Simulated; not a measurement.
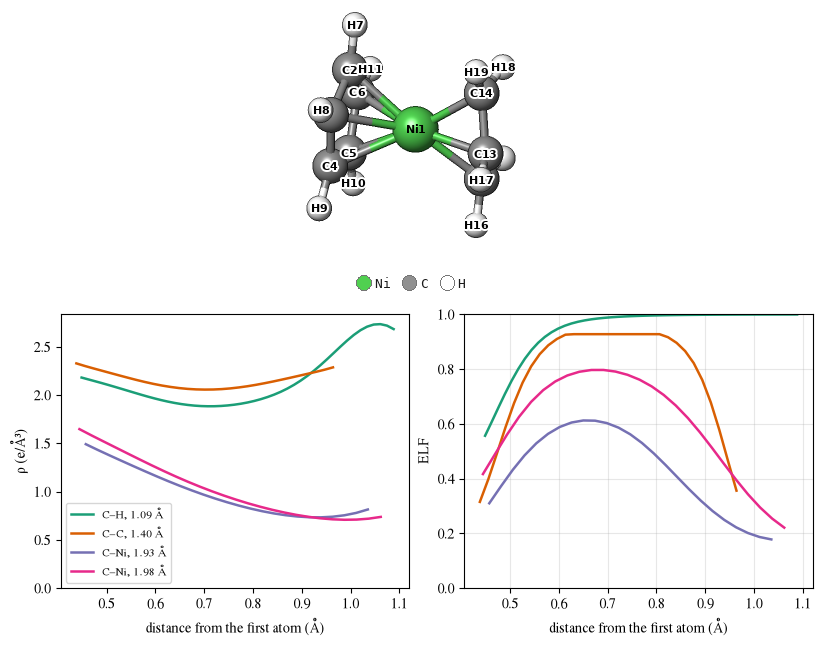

Figure 1: C8H10Ni (NiCp(allyl)). Electron density and ELF along straight lines between neighbouring atoms. The curves leave out the atomic cores. The structure is drawn too.

Geometry: PBE0-D4/def2-SVP.

Method: RKS PBE0-D4/def2-TZVP.

```xyz
19

Ni   -0.0305   -0.0074   -0.1909
C    -0.6607    0.9979    1.5070
C     0.7758    0.9442    1.5728
C     1.1548   -0.4060    1.5780
C    -0.0438   -1.1958    1.5049
C    -1.1689   -0.3271    1.5525
H    -1.2557    1.9102    1.4913
H     1.4413    1.8061    1.5845
H     2.1714   -0.7959    1.5923
H    -0.0799   -2.2845    1.4887
H    -2.2166   -0.6217    1.5520
C     0.1030   -1.2112   -1.7519
C     0.4885    0.1190   -2.0419
C    -0.4650    1.1236   -1.7521
H    -0.9216   -1.5423   -1.9601
H     0.8567   -2.0040   -1.7690
H     1.5379    0.3743   -2.2285
H    -1.5271    0.9469   -1.9604
H    -0.1598    2.1740   -1.7692
```

### What can be read from the curves?

C–H (1.09 Å): the density is about 2 e/Å³ at the midpoint; the ELF climbs to about 1 towards the hydrogen, as it does in any bond to H; an ordinary covalent bond to hydrogen.
C–C (1.40 Å): ρ is about 2.1 e/Å³ halfway; the ELF peaks at about 0.95 between the atoms; a covalent bond.
C–Ni (1.93 Å): ρ is about 0.74 e/Å³ halfway; the ELF peaks at about 0.60 in the valence shell of C, 0.7 Å from its nucleus, and is about 0.20 at the midpoint.
C–Ni (1.98 Å): ρ is about 0.71 e/Å³ halfway; the ELF peaks at about 0.80 in the valence shell of C, 0.7 Å from its nucleus, and is about 0.35 at the midpoint.

Time and hardware: the PBE0-D4/def2-TZVP single point behind this (19 atoms in its input) took 23 s on 4 threads of Arm Neoverse N1. The command was `dft run in.yaml --threads 4 --pin off --events-out ev --progress --plain --max-ram 8704MiB`. The host was shared with other jobs. The program was a development build.
